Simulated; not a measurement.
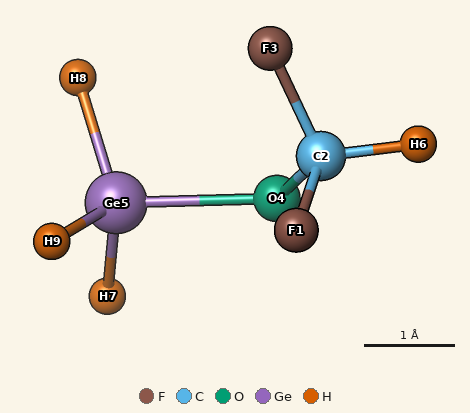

**Figure 1.** The structure (ball-and-stick view, seen at a tilt; atoms are numbered from 1 in the order of the input). Sticks mark near contacts.

# CH₄F₂GeO: one change and its effect

System: CH₄F₂GeO.
Method of run A: RKS PBE0-D4/def2-TZVPP.

The geometry comes from this level: PBE0-D4/def2-TZVP. Text and figures count atoms from 1; the logs count them from 0 in places.

## Input, run A
```yaml
crystal:
  periodic: [false, false, false]
  atoms:
    - {symbol: F, position_ang: [1.422861, -1.110017, 0.923827]}
    - {symbol: C, position_ang: [1.353765, -0.247920, -0.127787]}
    - {symbol: F, position_ang: [1.505683, 0.995849, 0.416484]}
    - {symbol: O, position_ang: [0.198520, -0.357732, -0.779781]}
    - {symbol: Ge, position_ang: [-1.362382, 0.190655, -0.027399]}
    - {symbol: H, position_ang: [2.201608, -0.442725, -0.789419]}
    - {symbol: H, position_ang: [-2.394118, -0.576165, -0.854873]}
    - {symbol: H, position_ang: [-1.465666, 1.705193, -0.229427]}
    - {symbol: H, position_ang: [-1.371871, -0.203536, 1.451475]}
basis:
  gaussian: {orbitals: def2-TZVPP}
hamiltonian: {xc: pbe0, dispersion: d4}
output: {orbitals: {seedname: orbitals}}
```

Command:
```bash
dft run in.yaml --threads 4 --pin off --events-out ev --progress --plain --max-ram 10444MiB
```

Hardware: 4 threads of Arm Neoverse V2, 23 GiB of memory available, shared host.

## Output (run A)
```
Functional definition: PBE0
  parameter a = 0.25
  parameter kappa = 0.804
  parameter beta = 0.06672455060314922
  exchange = (1 - a)*pbe_x(kappa = kappa, mu = beta*pi^2/3) + a*exact_x
  correlation = pbe_c(beta = beta)
1280 factors; their error is unknown
mean field evaluation 1: about -65085.6943 eV, gradient 5.3e1 eV
mean field evaluation 2: about -65080.3867 eV, gradient 7.7e1 eV
mean field evaluation 4: about -65089.4415 eV, gradient 3.9e0 eV
mean field evaluation 8: about -65089.4597 eV, gradient 3.4e-2 eV
mean field evaluation 16: about -65089.7545 eV, gradient 6.9e-5 eV
mean field -65089.75448844 eV, -2392.0043580300 hartree, gradient 6.9e-5 eV, S^2 0.000000; 0 other end points of the search recorded, 0 dependent functions left out
reference -65089.75451548 eV, -2392.0043590236 hartree; 34, 34 occupied and 194, 194 virtual orbitals, 1280 factors
Total energy: -65089.88746034 eV, -2392.0092446573 hartree
```

The input of run B differs as follows (lines with − go, lines with + come):
```diff
-  gaussian: {orbitals: def2-TZVPP}
+  gaussian: {orbitals: "def2-QZVPP.json"}
```

What does this change do to the results?

The total energy of run B is 38.7 kcal/mol lower, which measures the change of settings and not a stability. The LUMO goes from 0.05 to −0.20 eV. The basis functions go from 228 to 437. On the same kind of shared host run B took about 2.8 times as long.

## Output (run B)
```
Functional definition: PBE0
  parameter a = 0.25
  parameter kappa = 0.804
  parameter beta = 0.06672455060314922
  exchange = (1 - a)*pbe_x(kappa = kappa, mu = beta*pi^2/3) + a*exact_x
  correlation = pbe_c(beta = beta)
1531 factors; their error is unknown
mean field evaluation 1: about -65087.3624 eV, gradient 5.4e1 eV
mean field evaluation 2: about -65081.5476 eV, gradient 8.0e1 eV
mean field evaluation 4: about -65091.2688 eV, gradient 4.3e0 eV
mean field evaluation 8: about -65091.2897 eV, gradient 4.4e-2 eV
mean field evaluation 16: about -65091.4324 eV, gradient 7.3e-5 eV
mean field -65091.43244186 eV, -2392.0660216809 hartree, gradient 7.3e-5 eV, S^2 0.000000; 0 other end points of the search recorded, 0 dependent functions left out
reference -65091.43247680 eV, -2392.0660229647 hartree; 34, 34 occupied and 403, 403 virtual orbitals, 1531 factors
Total energy: -65091.56542166 eV, -2392.0709085985 hartree
```

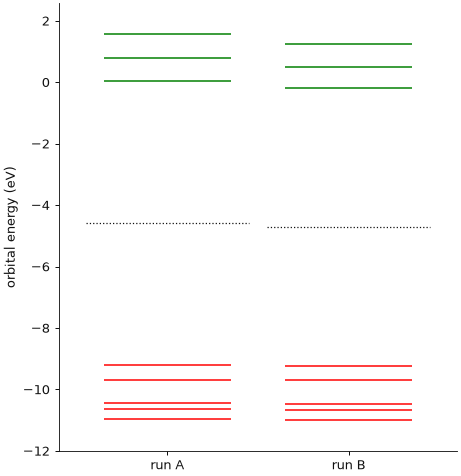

**Figure 2.** The five highest filled and three lowest empty orbital energies of the two runs; the dotted lines part filled from empty levels. The HOMO–LUMO gap is 9.25 eV in run A and 9.03 eV in run B.

## The two runs side by side

| quantity | run A | run B |
| --- | --- | --- |
| outcome | converged | converged |
| total energy (hartree) | −2392.009245 | −2392.070909 |
| HOMO (eV) | −9.20 | −9.22 |
| LUMO (eV) | 0.05 | −0.20 |
| basis functions | 228 | 437 |
| wall time (shared host) | 2.7 s | 7.5 s |
